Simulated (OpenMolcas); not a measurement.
**One shape, several levels: BNH4 (SMILES BN)**

Wanted: a comparison of 6 runs (HF/STO-3G, B2PLYP/def2-TZVPP, BLYP/def2-TZVPP, M06-2X/def2-TZVPP, M06-L/def2-TZVPP, PBE/def2-TZVPP) of BNH4. 

The calculation is run with OpenMolcas 26.06.

### Step 1. The molecule

The species is BNH4 (6 atoms), meant as a singlet with charge 0. SMILES: `BN`. One bond was lengthened or shortened from a relaxed shape.

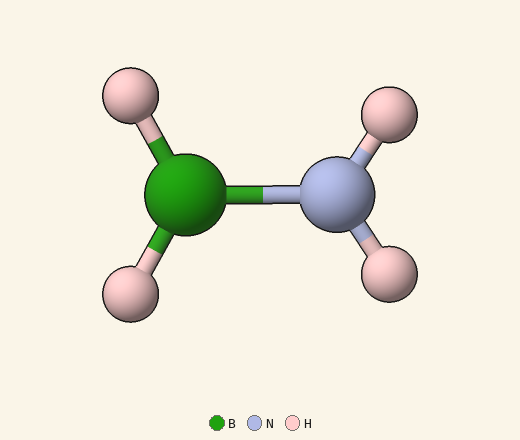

Viewed from a chosen angle; boron green, nitrogen light blue, hydrogen pink.

### Step 2. The energy at HF/STO-3G (run 1)

Contents of input.xyz:

```xyz
6

B     -0.169352    -0.883187    -0.031061
N      0.146100     0.677400     0.010800
H      0.184648    -1.571587     0.882039
H     -0.753152    -1.332287    -0.974661
H     -0.121600     1.313700    -0.720800
H      0.632000     1.121400     0.771300
```

Contents of run.input:

```
&GATEWAY
  BasLib = $CurrDir
  Coord = input.xyz
  Basis = STO-3G
  Group = NoSym

&SEWARD

&SCF
  Thresholds = 1e-10 1e-07 1e-07 1e-05
  PrOrbitals = 0
```

The basis set STO-3G is read from a file made from the Basis Set Exchange's data (not shown).

The run is started by

```
export MOLCAS_MEM=1860
pymolcas run.input > run.log
```

Log:

```text
--- Start Module: gateway ---
[...]
--- Stop Module: gateway /rc=_RC_ALL_IS_WELL_ ---
--- Start Module: seward ---
[...]
      Basis functions           14
--- Stop Module: seward /rc=_RC_ALL_IS_WELL_ ---
--- Start Module: scf ---
[...]
       Convergence after  10 Iterations
[...]
::    Total SCF energy                                -80.4274851775
[...]
      Total spin, S                                     0.0000000000
[...]
      Total electronic charge=   16.000000
      Total            charge=   -0.000000
[...]
      Dipole Moment (debye):
      Origin of the operator (angstrom)=    0.0042   -0.0244   -0.0080
                   X=  1.8306E-01               Y=  9.0714E-01               Z=  2.4353E-02           Total=  9.2574E-01
      Quadrupole Moment (debye*angstrom):
[...]
--- Stop Module: scf /rc=_RC_ALL_IS_WELL_ ---
[...]
```

It took 1.2 s on 1 thread of AMD EPYC 9R45 (Zen 5), shared host; peak memory 0.37 GiB.

### Step 3. A single-point energy at B2PLYP/def2-TZVPP (run 2)

Contents of job.inp:

```
* BH4N Kohn-Sham DFT
>>> EXPORT MOLCAS_PRINT=2

&GATEWAY
  BasLib = $CurrDir
  Coord
  6
  bohr
  B     -0.32002890    -1.66898155    -0.05869678
  N      0.27608899     1.28010048     0.02040904
  H      0.34893415    -2.96986901     1.66681214
  H     -1.42325101    -2.51765755    -1.84184235
  H     -0.22979070     2.48253321    -1.36211459
  H      1.19430691     2.11913888     1.45754576
  Basis = def2-TZVPP
  Group = NoSym

&SEWARD
  GridInput
  Grid=UltraFine
  End of Grid

&SCF
  KSDFT = B2PLYP_SCF
  Thresholds = 1e-10 1e-07 1e-07 1e-05
  PrOrbitals = 1

&MBPT2
  Frozen = 2
```

The basis set def2-TZVPP is read from a file made from the Basis Set Exchange's data (not shown).

The run is started by

```
export MOLCAS_MEM=1860
pymolcas job.inp > job.log
```

Log:

```text
--- Start Module: gateway ---
[...]
--- Stop Module: gateway /rc=_RC_ALL_IS_WELL_ ---
[...]
      Basis functions          118
[...]
--- Start Module: scf ---
[...]
       Convergence after  12 Iterations
[...]
::    Total KS-DFT energy                             -81.8669738935
[...]
      Total spin, S                                     0.0000000000
[...]
      Total electronic charge=   16.000000
      Total            charge=   -0.000000
[...]
      Dipole Moment (debye):
      Origin of the operator (angstrom)=    0.0042   -0.0244   -0.0080
                   X=  2.1009E-01               Y=  1.0408E+00               Z=  2.7853E-02           Total=  1.0621E+00
      Quadrupole Moment (debye*angstrom):
[...]
--- Stop Module: scf /rc=_RC_ALL_IS_WELL_ ---
[...]
--- Start Module: mbpt2 ---
[...]
 ###    WARNING: MP2 implementation intended for RHF references only         ###
 ###############################################################################
MBPT2 WARNING: Reference function according to RunFile:KS-DFT
I'll assume you know what you're doing and continue
WARNING!
Default frozen orbitals as non valence orbitals is overwritten by user input.
Default values:   2
[...]
       Reference weight ( Cref**2 )         =        0.85905
::    Total MBPT2 energy                              -82.2676480680
[...]
      Total MBPT2 calculations                           0.53      0.57
--- Stop Module: mbpt2 /rc=_RC_ALL_IS_WELL_ ---
[...]
```

Wall time 25 s (1 thread of AMD EPYC 9R45 (Zen 5), shared host); peak memory 0.74 GiB.

Runs 3 to 5 aren't shown in full; the table further down has their settings and results.

### Step 4. The energy at PBE/def2-TZVPP (run 6)

Contents of job.inp:

```
&GATEWAY
  BASLIB = $CurrDir
  COORD
  6
  angstrom
  B       -0.169352      -0.883187      -0.031061
  N        0.146100       0.677400       0.010800
  H        0.184648      -1.571587       0.882039
  H       -0.753152      -1.332287      -0.974661
  H       -0.121600       1.313700      -0.720800
  H        0.632000       1.121400       0.771300
  BASIS = def2-TZVPP
  GROUP = NoSym

&SEWARD
  GRIDINPUT
  Grid=UltraFine
  End of Grid

&SCF
  KSDFT = PBE
  THRESHOLDS = 1e-10 1e-07 1e-07 1e-05
  PRORBITALS = 1 2
```

The basis set def2-TZVPP is read from a file made from the Basis Set Exchange's data (not shown).

The run is started by

```
export MOLCAS_MEM=1860
pymolcas job.inp > job.log
```

Log:

```text
--- Start Module: gateway ---
[...]
--- Stop Module: gateway /rc=_RC_ALL_IS_WELL_ ---
--- Start Module: seward ---
[...]
      Basis functions          118
--- Stop Module: seward /rc=_RC_ALL_IS_WELL_ ---
[...]
--- Start Module: scf ---
[...]
       Convergence after  13 Iterations
[...]
::    Total KS-DFT energy                             -81.9299488322
[...]
      Total spin, S                                     0.0000000000
[...]
      Total electronic charge=   16.000000
      Total            charge=   -0.000000
[...]
      Dipole Moment (debye):
      Origin of the operator (angstrom)=    0.0042   -0.0244   -0.0080
                   X=  2.9066E-01               Y=  1.4392E+00               Z=  3.8538E-02           Total=  1.4687E+00
      Quadrupole Moment (debye*angstrom):
[...]
--- Stop Module: scf /rc=_RC_ALL_IS_WELL_ ---
[...]
```

It took 26 s on 1 thread of AMD EPYC 9R45 (Zen 5), shared host; peak memory 0.74 GiB.

### Step 5. The series

```tsv
run	level	frozen core orbitals	integration grid	energy (Eh)	dipole moment (D)	HOMO energy (eV)	LUMO energy (eV)	wall time
1	HF/STO-3G	–	–	-80.427485	0.93	-8.91	7.84	1.2 s
2	B2PLYP/def2-TZVPP	2	UltraFine	-81.975156	1.06	-8.99	0.72	25 s
3	BLYP/def2-TZVPP	–	UltraFine	-82.015073	1.43	-6.44	-1.42	27 s
4	M06-2X/def2-TZVPP	–	UltraFine	-82.007879	1.08	-9.18	0.35	30 s
5	M06-L/def2-TZVPP	–	UltraFine	-82.037388	1.36	-6.72	-1.12	33 s
6	PBE/def2-TZVPP	–	UltraFine	-81.929949	1.47	-6.58	-1.55	26 s
```

### Step 6. Results

```
            quantity         value
 run 6: total energy  -81.92995 Eh
run 6: dipole moment        1.47 D
  run 6: HOMO energy      -6.58 eV
  run 6: LUMO energy      -1.55 eV
run 6: HOMO–LUMO gap       5.04 eV
```

What this shows: The dipole moment (its size) runs from 0.93 D (HF/STO-3G) to 1.47 D (PBE/def2-TZVPP). The two ends differ in method and basis. The HOMO–LUMO gap runs from 5.02 eV (BLYP/def2-TZVPP) to 16.75 eV (HF/STO-3G). For B2PLYP the log adds the whole second-order term; the table takes 0.27 of it, as the functional is defined. Totals of different functionals can't be ranked against each other. In run 1 the basis is minimal, so the values are rough. All runs together took 2.4 min, the longest 33 s.
